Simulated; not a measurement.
```xyz
8
charge 0, multiplicity 1
B    -0.6187    1.1861   -0.7402
C     0.0087    1.2534    0.4567
Al    0.6608   -0.5569    0.6791
S    -0.0095   -2.2863   -0.4906
H    -1.1373    0.9759   -1.7741
H     0.3360    1.9318    1.2283
H     1.7623   -0.8605    1.7674
H    -1.0023   -1.6434   -1.1267
```

Work out the structure from the coordinates.

The molecule is CH4AlBS. SMILES: `[H]/B=[CH]\[AlH][SH]`. Among its groups: B–H bond. This geometry has C1 symmetry. Coordination: 1 B linear; 1 C trigonal planar; 1 Al trigonal planar; 1 S bent.

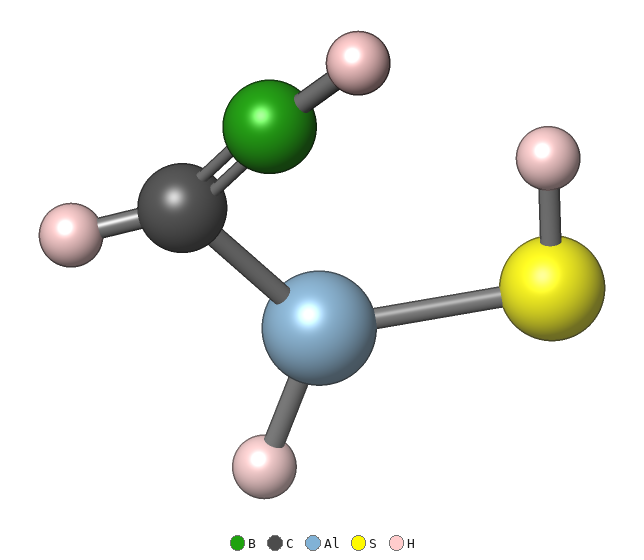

The picture comes from a calculation with the program.

The r2SCAN-D4/def2-TZVPP run behind this (8 atoms in its input) took 6 s on 2 threads of Arm Neoverse V1. The host was shared, and the program was a development build.
